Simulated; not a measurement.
# Ionisation energy of F-CC-F chair under hBN

F-CC-F chair under hBN between vacuum on both sides (PBE-D4, 24 × 24 k-points in the plane). The curve is the electrostatic potential energy of an electron, averaged over planes parallel to the surface; zero is the valence edge.

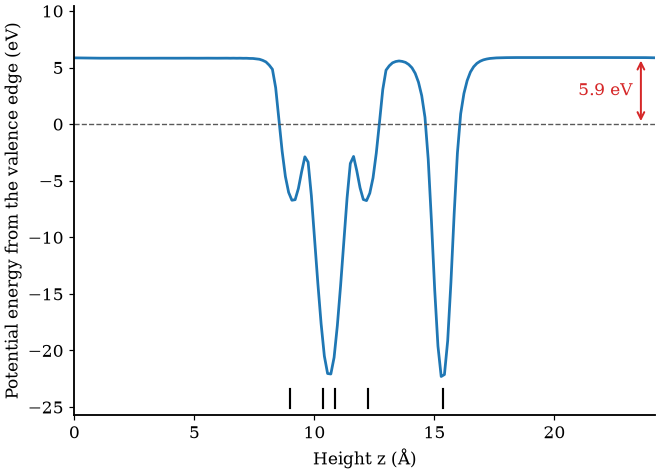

Away from the layers the potential is flat, and its height above the valence edge is the ionisation energy: 5.9 eV on the upper face and 5.8 eV on the lower one. The ticks at the foot mark the five atomic layers, 6.3 Å from the first to the last. Near the atoms the curve depends on how their cores are smoothed; only its flat parts count here. PBE puts the valence edge too high as a rule, so measured ionisation energies tend to be larger. Both sheets share one cell in the plane, so at least one of them is strained.

Unless a measurement is named, the values are calculated.

The run (SCF, bands and DOS, PBE-D4, BC2NF2, 6 atoms, k-mesh 24×24×1, cutoff 420 eV) took 1.9 min on 2 threads of Arm Neoverse N1, shared host.
